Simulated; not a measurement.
# Random alloy of the tetragonal HfO2-TiO2 line, x = 0.1875 (96 atoms), relaxed: mesh and functional compared

Which bonds does the relaxation leave, and how do the Kohn-Sham gap, forces and pressure change with k-mesh and functional?

Calculated with an electronic-structure code: Kohn-Sham DFT, PBE, PAW (set soft_2), plane waves; cutoff 420 eV, k-mesh 2×2×2, fermi-dirac smearing of 0.025 eV.

**The cell**

The cell holds 96 atoms: 26 Hf, 64 O and 6 Ti. Its edges and angles: a = 10.059 Å, b = 10.059 Å, c = 10.362 Å, α = 90.0°, β = 90.0°, γ = 90.0°. It derives from HfO2 (tetragonal HfO2-TiO2) and TiO2, repeated 2×2×2. Tetragonal HfO2-TiO2: 96 atoms, 6 of 32 Hf sites given to Ti at random, cell and internal coordinates interpolated linearly between the end members (Vegard's rule); not relaxed, displaced by a Gaussian of 0.02 Å. Lattice constants are starting values near those of PBE.

Cell and atoms were relaxed with PBE. The walk converged after 20 steps by the program's count, with a largest force component of 0.0102 eV/Å; it began at an r.m.s. force component of 0.60 eV/Å. The edges went from 10.059, 10.059, 10.362 to 10.082, 10.216, 10.654 Å, and the volume from 10.920 to 11.410 Å³ an atom (+4.5 %).

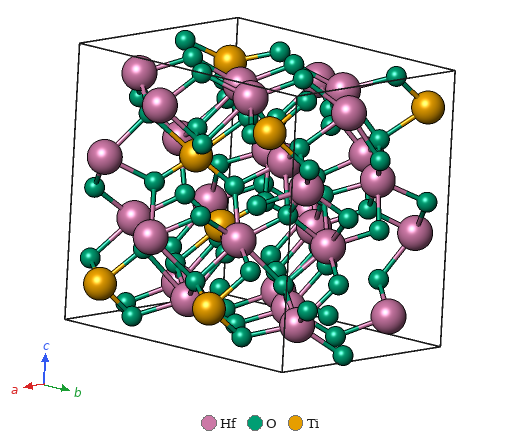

The relaxed cell. Bonds to atoms that aren't drawn are left out. Some periodic images of atoms are drawn too.

The input of the reference single point:

```yaml
crystal:
  lattice:
    - [10.07807, 0.02821, 0.29109]
    - [0.02821, 10.21582, -0.10302]
    - [0.29986, -0.10612, 10.64924]
  atoms:
    - { symbol: Hf, position: [0.22654, 0.41182, 0.10867] }
    - { symbol: Hf, position: [0.25972, 0.10406, 0.37797] }
    - { symbol: O, position: [0.11863, 0.06877, 0.0435] }
    - { symbol: O, position: [0.1099, 0.01398, 0.28251] }
    [... 90 atom lines left out ...]
    - { symbol: O, position: [0.61909, 0.75287, 0.97938] }
    - { symbol: O, position: [0.63926, 0.76768, 0.73298] }
kpoints:
  mp_grid: { grid: [2, 2, 2] }
hamiltonian:
  xc: pbe
scf:
  occupations: { method: fermi_dirac, width: 0.025 }
output:
  forces: true
  stress: true
  populations: true
  dos:
    method: { smearing: { sigma: 0.08 } }
    de: 0.05
    projected: { site_lists: { Hf: [Hf], O: [O], Ti: [Ti] } }
  eigenvalues: true
  write_density: true
  write_potential: true
  volumetric_format: npy
```

**Bonds after relaxation**

Bonds by pair of elements; cutoffs follow the first minimum of g(r), held within bounds set by covalent radii, and pairs that aren't listed don't count as bonded:

| pair A-B | cutoff (Å) | bonds | mean length (Å) | spread (Å) | shortest (Å) | B about A | A about B |
| --- | --- | --- | --- | --- | --- | --- | --- |
| O-Hf | 2.83 | 190 | 2.21 | 0.168 | 2.00 | 2.97 | 7.31 |
| O-Ti | 2.64 | 35 | 2.02 | 0.199 | 1.83 | 0.547 | 5.83 |

How many atoms have how many bonded neighbours:

| element | mean | 3 | 4 | 5 | 6 | 7 | 8 |
| --- | --- | --- | --- | --- | --- | --- | --- |
| Hf | 7.31 | 0 | 0 | 0 | 1 | 16 | 9 |
| O | 3.52 | 31 | 33 | 0 | 0 | 0 | 0 |
| Ti | 5.83 | 0 | 0 | 1 | 5 | 0 | 0 |

**Levels of theory**

Single points at the relaxed geometry:

| functional | k-mesh | Kohn-Sham gap (eV) | pressure (GPa) | r.m.s. force component (eV/Å) | SCF cycles | time |
| --- | --- | --- | --- | --- | --- | --- |
| PBE | 2×2×2 | 3.176 | 0.00 | 0.003 | 10 | 9.2 s |
| PBE | 3×3×3 | 3.176 | 0.00 | 0.003 | 10 | 15 s |
| PBE | 1×1×1 | 3.175 | 0.05 | 0.013 | 10 | 3.1 s |
| HSE06 | 1×1×1 | 4.838 | -6.01 | 0.096 | 27 | 56 s |
| r2SCAN | 2×2×2 | 3.557 | -5.59 | 0.040 | 11 | 17 s |
| PBEsol | 2×2×2 | 3.155 | -7.21 | 0.041 | 12 | 11 s |

The gap is that between the highest filled and lowest empty Kohn-Sham level on the run's k-points. Cutoffs: 420 eV for PBE, HSE06 and PBEsol; 500 eV for r2SCAN.

**Findings**

The relaxation changed a cell angle by 3.3°, the edge ratios by 2.6 % and moved atoms by 0.35 Å r.m.s., so the cell may have left the structure that it is named for. The Kohn-Sham gap is 3.18 eV with PBE on the 2×2×2 mesh and 3.18 eV on 3×3×3. On the 1×1×1 mesh HSE06 changes the gap by +1.66 eV against PBE. Carrying that shift over to the 3×3×3 mesh gives 3.18 + 1.66 = 4.84 eV, an estimate that takes the shift to be alike at all k-points. On the reference's mesh the gap changes with r2SCAN by +0.38 eV and PBEsol by -0.02 eV. Against the reference the pressure changes with r2SCAN by -5.6 GPa and PBEsol by -7.2 GPa; a negative change means a smaller volume than PBE would take. The denser mesh moves the energy by -0.0 meV/atom and the pressure by +0.00 GPa.

Limits: All single points share the geometry relaxed with PBE. One random arrangement of the atoms on their sites. Spin–orbit coupling is left out, which matters for the levels of the heavy elements. In some runs the program notes that the exchange threshold is loose for the stress and the SCF threshold is loose for the stress.

Wall times in the study that this comes from, which may hold more runs than are used here (Hf13Ti3O32, 96 atoms), all on 1 × NVIDIA H100 80GB HBM3 with 6 threads of AMD EPYC 7R13 (Zen 3), shared host:

| run | level | k-mesh | cutoff | wall time |
| --- | --- | --- | --- | --- |
| SCF | PBE | 2×2×2 | 420 eV | 6.1 s |
| cell relaxation | PBE | 2×2×2 | 420 eV | 93 s |
| SCF and DOS | PBE | 2×2×2 | 420 eV | 9.2 s |
| SCF and DOS | PBE | 3×3×3 | 420 eV | 15 s |
| SCF and DOS | PBE | 1×1×1 | 420 eV | 3.1 s |
| SCF and DOS | HSE06 | 1×1×1 | 420 eV | 56 s |
| SCF and DOS | r2SCAN | 2×2×2 | 500 eV | 17 s |
| SCF and DOS | PBEsol | 2×2×2 | 420 eV | 11 s |

[Logs are printed without paths, hosts, clocks, repeated set-up lines and the standing remarks that a program may print on its own settings, such as how far it seeks lower states.]

[Hosts, paths, dates, database ids (printed as entryN), source tags and the programs' standing remarks are cut or masked in the printed files.]
